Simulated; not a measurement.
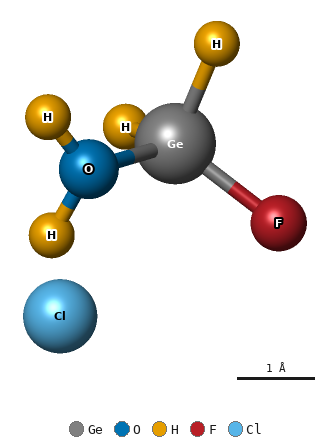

**Figure 1.** The starting structure (ball-and-stick view, seen at a tilt). Sticks mark near contacts. Bond lengths as drawn: F–Ge 1.71 Å, Ge–H 1.51 to 1.53 Å, Ge–O 1.92 Å and H–O 0.96 to 1.06 Å.

## Run report: GeH₄ClOF, molecular dynamics (part 1 of 3)

GeH₄ClOF, computed with RKS BHLYP-D4/def2-SVP.

It belongs to a series of runs on one base structure; here: dynamics from the highest image of the converged band.

Input:
```yaml
crystal:
  periodic: [false, false, false]
  atoms:
    - { symbol: Ge, position_ang: [0.048089, -0.118639, -0.054614] }
    - { symbol: O, position_ang: [-0.01452, -0.170118, 1.866046] }
    - { symbol: H, position_ang: [-0.811345, 0.005288, 2.372345] }
    - { symbol: F, position_ang: [1.60402, 0.405919, -0.532841] }
    - { symbol: H, position_ang: [-0.774583, 1.174614, -0.124116] }
    - { symbol: H, position_ang: [-0.600667, -1.241442, -0.830048] }
    - { symbol: Cl, position_ang: [1.298673, -2.28169, 1.026397] }
    - { symbol: H, position_ang: [0.473632, -1.105435, 1.991329] }
basis:
  gaussian: { orbitals: def2-SVP }
hamiltonian:
  xc: { name: BHLYP }
  dispersion: d4
md:
  timestep: 0.5
  n_steps: 200
  ensemble: nve
  temperature: 100.0
  initial_velocities: maxwell_boltzmann
  seed: 5651
```

Run on 2 threads of Arm Neoverse V2, 24 GiB of memory available, shared host.

Command:
```bash
dft run input.yaml --threads 2 --pin off --max-ram 3072MiB --backend cpu --events-out ev --progress --plain --runs-dir out
```

The program's output:
```
Engine: dft, aarch64-unknown-linux-gnu
Functional definition: BHLYP
  parameter a = 0.5
  exchange = (1 - a)*b88_x + a*exact_x
  correlation = lyp_c
1009 factors; integrals over basis functions are off by at most 3.6e-4 eV
mean field evaluation 1: about -73849.7252 eV, gradient 4.5e1 eV
mean field evaluation 2: about -73849.0458 eV, gradient 5.2e1 eV
mean field evaluation 4: about -73853.1915 eV, gradient 1.1e0 eV
mean field evaluation 8: about -73853.2219 eV, gradient 3.8e-2 eV
mean field -73853.22186635 eV, -2714.0558440766 hartree, gradient 8.9e-5 eV, S^2 0.000000; 0 other end points of the search recorded, 0 dependent functions left out
the calculation of the forces begins
reference -73853.22201750 eV, -2714.0558496312 hartree; 35, 35 occupied and 63, 63 virtual orbitals, 1009 factors
md step     0: t =     0.00 fs  T =   100.0 K  F+E_penalty+E_count = -73853.42130642 eV  E_kin = 0.077556 eV  conserved = -73853.34375043 eV  (25 SCF iters)
these checks for a lower state are left out or cut short: starts, cluster_reference, orbital_swaps, neighbouring_geometries, increment
1009 factors; integrals over basis functions are off by at most 3.7e-4 eV
mean field evaluation 16: about -73853.1918 eV, gradient 6.6e-1 eV
mean field -73853.22054863 eV, -2714.0557956512 hartree, gradient 1.4e-5 eV, S^2 0.000000; 0 other end points of the search recorded, 0 dependent functions left out
the calculation of the forces begins
reference -73853.22069986 eV, -2714.0558012089 hartree; 35, 35 occupied and 63, 63 virtual orbitals, 1009 factors
md step     1: t =     0.50 fs  T =    98.3 K  F+E_penalty+E_count = -73853.41998893 eV  E_kin = 0.076271 eV  conserved = -73853.34371761 eV  (25 SCF iters)
[... from here on the SCF iterations and repeated set-up lines of each step are left out, up to the last step ...]
md step     2: t =     1.00 fs  T =    93.9 K  F+E_penalty+E_count = -73853.41650709 eV  E_kin = 0.072860 eV  conserved = -73853.34364707 eV  (25 SCF iters)
md step     3: t =     1.50 fs  T =    88.2 K  F+E_penalty+E_count = -73853.41194104 eV  E_kin = 0.068372 eV  conserved = -73853.34356941 eV  (25 SCF iters)
md step     4: t =     2.00 fs  T =    82.5 K  F+E_penalty+E_count = -73853.40749292 eV  E_kin = 0.063979 eV  conserved = -73853.34351398 eV  (25 SCF iters)
md step     5: t =     2.50 fs  T =    78.0 K  F+E_penalty+E_count = -73853.40402944 eV  E_kin = 0.060532 eV  conserved = -73853.34349718 eV  (25 SCF iters)
md step     6: t =     3.00 fs  T =    75.2 K  F+E_penalty+E_count = -73853.40181581 eV  E_kin = 0.058297 eV  conserved = -73853.34351898 eV  (25 SCF iters)
md step     7: t =     3.50 fs  T =    73.4 K  F+E_penalty+E_count = -73853.40051745 eV  E_kin = 0.056954 eV  conserved = -73853.34356302 eV  (25 SCF iters)
md step     8: t =     4.00 fs  T =    72.0 K  F+E_penalty+E_count = -73853.39945963 eV  E_kin = 0.055857 eV  conserved = -73853.34360273 eV  (25 SCF iters)
md step     9: t =     4.50 fs  T =    70.2 K  F+E_penalty+E_count = -73853.39804129 eV  E_kin = 0.054428 eV  conserved = -73853.34361347 eV  (27 SCF iters)
md step    10: t =     5.00 fs  T =    67.7 K  F+E_penalty+E_count = -73853.39611262 eV  E_kin = 0.052526 eV  conserved = -73853.34358648 eV  (26 SCF iters)
md step    11: t =     5.50 fs  T =    65.2 K  F+E_penalty+E_count = -73853.39409995 eV  E_kin = 0.050562 eV  conserved = -73853.34353763 eV  (25 SCF iters)
md step    12: t =     6.00 fs  T =    63.5 K  F+E_penalty+E_count = -73853.39275441 eV  E_kin = 0.049253 eV  conserved = -73853.34350107 eV  (25 SCF iters)
md step    13: t =     6.50 fs  T =    63.3 K  F+E_penalty+E_count = -73853.39262950 eV  E_kin = 0.049122 eV  conserved = -73853.34350745 eV  (25 SCF iters)
md step    14: t =     7.00 fs  T =    64.5 K  F+E_penalty+E_count = -73853.39361750 eV  E_kin = 0.050056 eV  conserved = -73853.34356175 eV  (25 SCF iters)
md step    15: t =     7.50 fs  T =    66.1 K  F+E_penalty+E_count = -73853.39488268 eV  E_kin = 0.051246 eV  conserved = -73853.34363669 eV  (25 SCF iters)
md step    16: t =     8.00 fs  T =    66.5 K  F+E_penalty+E_count = -73853.39527117 eV  E_kin = 0.051580 eV  conserved = -73853.34369137 eV  (26 SCF iters)
md step    17: t =     8.50 fs  T =    64.8 K  F+E_penalty+E_count = -73853.39393398 eV  E_kin = 0.050237 eV  conserved = -73853.34369674 eV  (26 SCF iters)
md step    18: t =     9.00 fs  T =    60.8 K  F+E_penalty+E_count = -73853.39078025 eV  E_kin = 0.047130 eV  conserved = -73853.34365015 eV  (26 SCF iters)
md step    19: t =     9.50 fs  T =    55.4 K  F+E_penalty+E_count = -73853.38652904 eV  E_kin = 0.042957 eV  conserved = -73853.34357246 eV  (26 SCF iters)
md step    20: t =    10.00 fs  T =    50.1 K  F+E_penalty+E_count = -73853.38238779 eV  E_kin = 0.038892 eV  conserved = -73853.34349618 eV  (25 SCF iters)
md step    21: t =    10.50 fs  T =    46.5 K  F+E_penalty+E_count = -73853.37954931 eV  E_kin = 0.036099 eV  conserved = -73853.34345004 eV  (25 SCF iters)
md step    22: t =    11.00 fs  T =    45.5 K  F+E_penalty+E_count = -73853.37873742 eV  E_kin = 0.035288 eV  conserved = -73853.34344946 eV  (25 SCF iters)
md step    23: t =    11.50 fs  T =    47.0 K  F+E_penalty+E_count = -73853.37996393 eV  E_kin = 0.036472 eV  conserved = -73853.34349164 eV  (26 SCF iters)
md step    24: t =    12.00 fs  T =    50.3 K  F+E_penalty+E_count = -73853.38257473 eV  E_kin = 0.039018 eV  conserved = -73853.34355663 eV  (25 SCF iters)
md step    25: t =    12.50 fs  T =    54.1 K  F+E_penalty+E_count = -73853.38556585 eV  E_kin = 0.041951 eV  conserved = -73853.34361453 eV  (25 SCF iters)
md step    26: t =    13.00 fs  T =    57.3 K  F+E_penalty+E_count = -73853.38804990 eV  E_kin = 0.044411 eV  conserved = -73853.34363860 eV  (25 SCF iters)
md step    27: t =    13.50 fs  T =    59.4 K  F+E_penalty+E_count = -73853.38966381 eV  E_kin = 0.046044 eV  conserved = -73853.34362011 eV  (25 SCF iters)
md step    28: t =    14.00 fs  T =    60.7 K  F+E_penalty+E_count = -73853.39069176 eV  E_kin = 0.047115 eV  conserved = -73853.34357657 eV  (25 SCF iters)
md step    29: t =    14.50 fs  T =    62.2 K  F+E_penalty+E_count = -73853.39179498 eV  E_kin = 0.048253 eV  conserved = -73853.34354206 eV  (25 SCF iters)
md step    30: t =    15.00 fs  T =    64.4 K  F+E_penalty+E_count = -73853.39349249 eV  E_kin = 0.049948 eV  conserved = -73853.34354408 eV  (25 SCF iters)
md step    31: t =    15.50 fs  T =    67.3 K  F+E_penalty+E_count = -73853.39574267 eV  E_kin = 0.052159 eV  conserved = -73853.34358348 eV  (25 SCF iters)
md step    32: t =    16.00 fs  T =    70.0 K  F+E_penalty+E_count = -73853.39793508 eV  E_kin = 0.054303 eV  conserved = -73853.34363246 eV  (25 SCF iters)
md step    33: t =    16.50 fs  T =    71.8 K  F+E_penalty+E_count = -73853.39931107 eV  E_kin = 0.055656 eV  conserved = -73853.34365487 eV  (25 SCF iters)
md step    34: t =    17.00 fs  T =    72.1 K  F+E_penalty+E_count = -73853.39951587 eV  E_kin = 0.055886 eV  conserved = -73853.34363012 eV  (32 SCF iters)
md step    35: t =    17.50 fs  T =    71.4 K  F+E_penalty+E_count = -73853.39892235 eV  E_kin = 0.055358 eV  conserved = -73853.34356404 eV  (32 SCF iters)
md step    36: t =    18.00 fs  T =    71.0 K  F+E_penalty+E_count = -73853.39855586 eV  E_kin = 0.055075 eV  conserved = -73853.34348127 eV  (32 SCF iters)
md step    37: t =    18.50 fs  T =    72.6 K  F+E_penalty+E_count = -73853.39970601 eV  E_kin = 0.056292 eV  conserved = -73853.34341391 eV  (32 SCF iters)
md step    38: t =    19.00 fs  T =    77.4 K  F+E_penalty+E_count = -73853.40343174 eV  E_kin = 0.060045 eV  conserved = -73853.34338644 eV  (32 SCF iters)
md step    39: t =    19.50 fs  T =    86.1 K  F+E_penalty+E_count = -73853.41017777 eV  E_kin = 0.066770 eV  conserved = -73853.34340764 eV  (27 SCF iters)
md step    40: t =    20.00 fs  T =    98.2 K  F+E_penalty+E_count = -73853.41963552 eV  E_kin = 0.076167 eV  conserved = -73853.34346881 eV  (32 SCF iters)
md step    41: t =    20.50 fs  T =   112.6 K  F+E_penalty+E_count = -73853.43088644 eV  E_kin = 0.087340 eV  conserved = -73853.34354679 eV  (32 SCF iters)
md step    42: t =    21.00 fs  T =   127.9 K  F+E_penalty+E_count = -73853.44277376 eV  E_kin = 0.099160 eV  conserved = -73853.34361366 eV  (33 SCF iters)
md step    43: t =    21.50 fs  T =   142.7 K  F+E_penalty+E_count = -73853.45434869 eV  E_kin = 0.110699 eV  conserved = -73853.34364952 eV  (33 SCF iters)
md step    44: t =    22.00 fs  T =   156.7 K  F+E_penalty+E_count = -73853.46517350 eV  E_kin = 0.121516 eV  conserved = -73853.34365711 eV  (33 SCF iters)
md step    45: t =    22.50 fs  T =   169.7 K  F+E_penalty+E_count = -73853.47527777 eV  E_kin = 0.131614 eV  conserved = -73853.34366376 eV  (34 SCF iters)
md step    46: t =    23.00 fs  T =   181.9 K  F+E_penalty+E_count = -73853.48474866 eV  E_kin = 0.141044 eV  conserved = -73853.34370421 eV  (32 SCF iters)
md step    47: t =    23.50 fs  T =   192.7 K  F+E_penalty+E_count = -73853.49321436 eV  E_kin = 0.149422 eV  conserved = -73853.34379190 eV  (32 SCF iters)
md step    48: t =    24.00 fs  T =   200.8 K  F+E_penalty+E_count = -73853.49965152 eV  E_kin = 0.155753 eV  conserved = -73853.34389873 eV  (32 SCF iters)
md step    49: t =    24.50 fs  T =   204.8 K  F+E_penalty+E_count = -73853.50280577 eV  E_kin = 0.158842 eV  conserved = -73853.34396334 eV  (32 SCF iters)
md step    50: t =    25.00 fs  T =   203.9 K  F+E_penalty+E_count = -73853.50209636 eV  E_kin = 0.158172 eV  conserved = -73853.34392446 eV  (32 SCF iters)
md step    51: t =    25.50 fs  T =   199.5 K  F+E_penalty+E_count = -73853.49849895 eV  E_kin = 0.154738 eV  conserved = -73853.34376105 eV  (33 SCF iters)
md step    52: t =    26.00 fs  T =   195.1 K  F+E_penalty+E_count = -73853.49481982 eV  E_kin = 0.151306 eV  conserved = -73853.34351364 eV  (33 SCF iters)
md step    53: t =    26.50 fs  T =   195.7 K  F+E_penalty+E_count = -73853.49504471 eV  E_kin = 0.151769 eV  conserved = -73853.34327581 eV  (33 SCF iters)
md step    54: t =    27.00 fs  T =   206.0 K  F+E_penalty+E_count = -73853.50290279 eV  E_kin = 0.159747 eV  conserved = -73853.34315604 eV  (33 SCF iters)
md step    55: t =    27.50 fs  T =   228.2 K  F+E_penalty+E_count = -73853.52023666 eV  E_kin = 0.177014 eV  conserved = -73853.34322296 eV  (32 SCF iters)
md step    56: t =    28.00 fs  T =   261.1 K  F+E_penalty+E_count = -73853.54598157 eV  E_kin = 0.202514 eV  conserved = -73853.34346787 eV  (26 SCF iters)
md step    57: t =    28.50 fs  T =   299.8 K  F+E_penalty+E_count = -73853.57631562 eV  E_kin = 0.232510 eV  conserved = -73853.34380599 eV  (33 SCF iters)
md step    58: t =    29.00 fs  T =   337.6 K  F+E_penalty+E_count = -73853.60595265 eV  E_kin = 0.261834 eV  conserved = -73853.34411842 eV  (33 SCF iters)
md step    59: t =    29.50 fs  T =   368.3 K  F+E_penalty+E_count = -73853.62996490 eV  E_kin = 0.285660 eV  conserved = -73853.34430507 eV  (33 SCF iters)
md step    60: t =    30.00 fs  T =   388.1 K  F+E_penalty+E_count = -73853.64532950 eV  E_kin = 0.301006 eV  conserved = -73853.34432337 eV  (33 SCF iters, 3 dispersion substeps)
md step    61: t =    30.50 fs  T =   396.4 K  F+E_penalty+E_count = -73853.65161514 eV  E_kin = 0.307420 eV  conserved = -73853.34419546 eV  (33 SCF iters, 3 dispersion substeps)
md step    62: t =    31.00 fs  T =   395.4 K  F+E_penalty+E_count = -73853.65067817 eV  E_kin = 0.306691 eV  conserved = -73853.34398766 eV  (33 SCF iters, 3 dispersion substeps)
md step    63: t =    31.50 fs  T =   389.3 K  F+E_penalty+E_count = -73853.64567112 eV  E_kin = 0.301897 eV  conserved = -73853.34377415 eV  (33 SCF iters, 3 dispersion substeps)
md step    64: t =    32.00 fs  T =   382.1 K  F+E_penalty+E_count = -73853.63991872 eV  E_kin = 0.296317 eV  conserved = -73853.34360202 eV  (33 SCF iters, 3 dispersion substeps)
md step    65: t =    32.50 fs  T =   377.4 K  F+E_penalty+E_count = -73853.63617514 eV  E_kin = 0.292694 eV  conserved = -73853.34348154 eV  (33 SCF iters, 3 dispersion substeps)
md step    66: t =    33.00 fs  T =   377.8 K  F+E_penalty+E_count = -73853.63643155 eV  E_kin = 0.293031 eV  conserved = -73853.34340021 eV  (33 SCF iters, 3 dispersion substeps)
md step    67: t =    33.50 fs  T =   385.2 K  F+E_penalty+E_count = -73853.64206363 eV  E_kin = 0.298714 eV  conserved = -73853.34334946 eV  (33 SCF iters, 3 dispersion substeps)
md step    68: t =    34.00 fs  T =   400.5 K  F+E_penalty+E_count = -73853.65393857 eV  E_kin = 0.310598 eV  conserved = -73853.34334040 eV  (33 SCF iters, 3 dispersion substeps)
md step    69: t =    34.50 fs  T =   424.0 K  F+E_penalty+E_count = -73853.67224468 eV  E_kin = 0.328844 eV  conserved = -73853.34340071 eV  (33 SCF iters, 3 dispersion substeps)
md step    70: t =    35.00 fs  T =   454.5 K  F+E_penalty+E_count = -73853.69608297 eV  E_kin = 0.352525 eV  conserved = -73853.34355773 eV  (33 SCF iters, 3 dispersion substeps)
md step    71: t =    35.50 fs  T =   489.0 K  F+E_penalty+E_count = -73853.72307779 eV  E_kin = 0.379261 eV  conserved = -73853.34381687 eV  (33 SCF iters, 3 dispersion substeps)
md step    72: t =    36.00 fs  T =   522.5 K  F+E_penalty+E_count = -73853.74934417 eV  E_kin = 0.405204 eV  conserved = -73853.34413994 eV  (27 SCF iters, 3 dispersion substeps)
md step    73: t =    36.50 fs  T =   548.9 K  F+E_penalty+E_count = -73853.77011648 eV  E_kin = 0.425678 eV  conserved = -73853.34443856 eV  (33 SCF iters, 3 dispersion substeps)
md step    74: t =    37.00 fs  T =   562.9 K  F+E_penalty+E_count = -73853.78114669 eV  E_kin = 0.436562 eV  conserved = -73853.34458489 eV  (33 SCF iters, 3 dispersion substeps)
md step    75: t =    37.50 fs  T =   562.4 K  F+E_penalty+E_count = -73853.78063189 eV  E_kin = 0.436167 eV  conserved = -73853.34446439 eV  (33 SCF iters, 3 dispersion substeps)
md step    76: t =    38.00 fs  T =   550.3 K  F+E_penalty+E_count = -73853.77086586 eV  E_kin = 0.426809 eV  conserved = -73853.34405661 eV  (33 SCF iters, 3 dispersion substeps)
md step    77: t =    38.50 fs  T =   535.0 K  F+E_penalty+E_count = -73853.75840793 eV  E_kin = 0.414908 eV  conserved = -73853.34349989 eV  (33 SCF iters, 3 dispersion substeps)
md step    78: t =    39.00 fs  T =   527.1 K  F+E_penalty+E_count = -73853.75188868 eV  E_kin = 0.408828 eV  conserved = -73853.34306070 eV  (33 SCF iters, 3 dispersion substeps)
md step    79: t =    39.50 fs  T =   535.1 K  F+E_penalty+E_count = -73853.75800071 eV  E_kin = 0.415020 eV  conserved = -73853.34298119 eV  (32 SCF iters, 3 dispersion substeps)
md step    80: t =    40.00 fs  T =   560.4 K  F+E_penalty+E_count = -73853.77792500 eV  E_kin = 0.434616 eV  conserved = -73853.34330860 eV  (33 SCF iters, 3 dispersion substeps)
md step    81: t =    40.50 fs  T =   596.7 K  F+E_penalty+E_count = -73853.80664184 eV  E_kin = 0.462781 eV  conserved = -73853.34386134 eV  (33 SCF iters, 3 dispersion substeps)
md step    82: t =    41.00 fs  T =   633.4 K  F+E_penalty+E_count = -73853.83561285 eV  E_kin = 0.491250 eV  conserved = -73853.34436307 eV  (33 SCF iters, 3 dispersion substeps)
md step    83: t =    41.50 fs  T =   660.6 K  F+E_penalty+E_count = -73853.85693355 eV  E_kin = 0.512320 eV  conserved = -73853.34461322 eV  (33 SCF iters, 3 dispersion substeps)
md step    84: t =    42.00 fs  T =   672.9 K  F+E_penalty+E_count = -73853.86645575 eV  E_kin = 0.521891 eV  conserved = -73853.34456468 eV  (33 SCF iters, 3 dispersion substeps)
md step    85: t =    42.50 fs  T =   670.9 K  F+E_penalty+E_count = -73853.86464649 eV  E_kin = 0.520353 eV  conserved = -73853.34429356 eV  (33 SCF iters, 3 dispersion substeps)
md step    86: t =    43.00 fs  T =   659.7 K  F+E_penalty+E_count = -73853.85552653 eV  E_kin = 0.511600 eV  conserved = -73853.34392622 eV  (33 SCF iters, 3 dispersion substeps)
md step    87: t =    43.50 fs  T =   646.2 K  F+E_penalty+E_count = -73853.84474616 eV  E_kin = 0.501166 eV  conserved = -73853.34358054 eV  (32 SCF iters, 3 dispersion substeps)
md step    88: t =    44.00 fs  T =   637.5 K  F+E_penalty+E_count = -73853.83772103 eV  E_kin = 0.494385 eV  conserved = -73853.34333637 eV  (32 SCF iters, 3 dispersion substeps)
md step    89: t =    44.50 fs  T =   638.4 K  F+E_penalty+E_count = -73853.83831169 eV  E_kin = 0.495079 eV  conserved = -73853.34323253 eV  (26 SCF iters, 3 dispersion substeps)
md step    90: t =    45.00 fs  T =   651.0 K  F+E_penalty+E_count = -73853.84815068 eV  E_kin = 0.504878 eV  conserved = -73853.34327316 eV  (32 SCF iters, 3 dispersion substeps)
md step    91: t =    45.50 fs  T =   674.5 K  F+E_penalty+E_count = -73853.86653990 eV  E_kin = 0.523102 eV  conserved = -73853.34343778 eV  (32 SCF iters, 3 dispersion substeps)
md step    92: t =    46.00 fs  T =   705.4 K  F+E_penalty+E_count = -73853.89077702 eV  E_kin = 0.547088 eV  conserved = -73853.34368937 eV  (33 SCF iters, 3 dispersion substeps)
```
